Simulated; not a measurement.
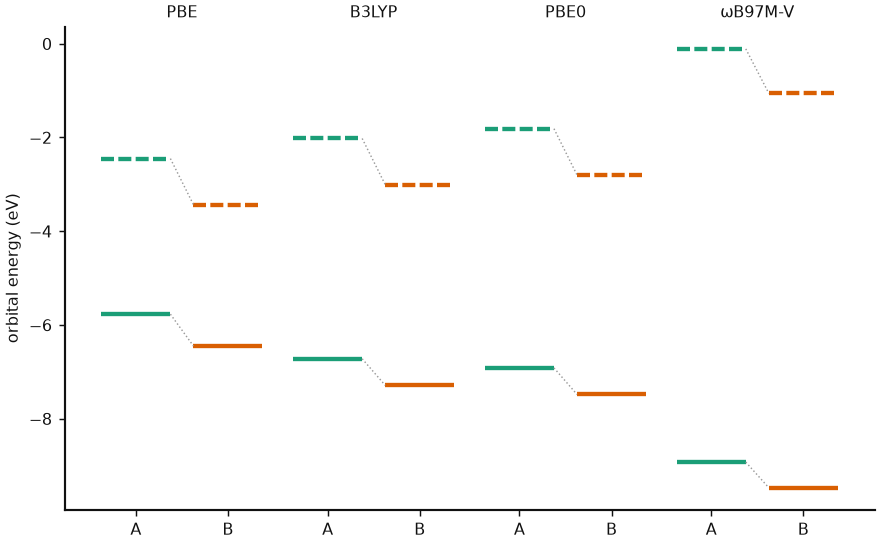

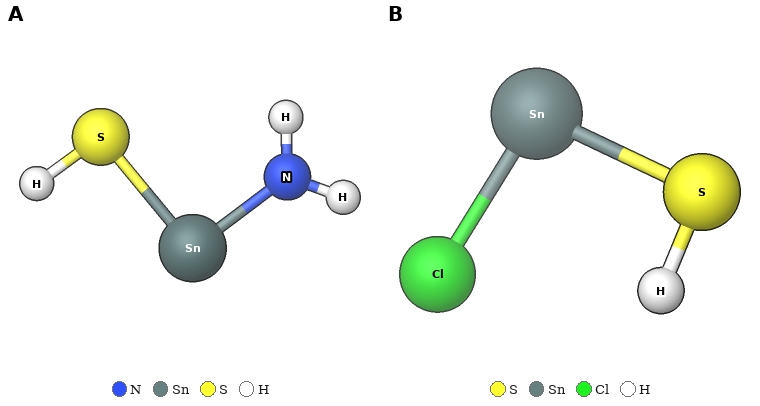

One change: A, SnNH₃S (SMILES [NH2][Sn][SH]), becomes B, SnHSCl (SMILES [SH][Sn][Cl]). NH₂ on Sn is replaced by Cl. HOMO (solid) and LUMO (dashed) computed in def2-TZVPP at PBE0-D4/def2-TZVP geometries, both minima by their frequencies, gas phase.

What does the change do to HOMO and LUMO?

Answer. PBE: the HOMO falls by 0.68 eV, the LUMO falls by 0.98 eV, and the separation goes from 3.32 to 3.02 eV. B3LYP: the HOMO falls by 0.57 eV, the LUMO falls by 0.98 eV, and the separation goes from 4.70 to 4.28 eV. PBE0: the HOMO falls by 0.57 eV, the LUMO falls by 0.99 eV, and the separation goes from 5.10 to 4.68 eV. ωB97M-V: the HOMO falls by 0.55 eV, the LUMO falls by 0.95 eV, and the separation goes from 8.82 to 8.42 eV.

Do the functionals agree on the effect?

Answer. They agree on the direction for both levels; the HOMO shift lies between −0.68 and −0.55 eV and the LUMO shift between −0.99 and −0.95 eV, while the separations themselves differ by up to 5.5 eV between functionals.

Known limits of this run: core potentials past krypton; spin-orbit coupling is left out, and with Sn it can shift these values.
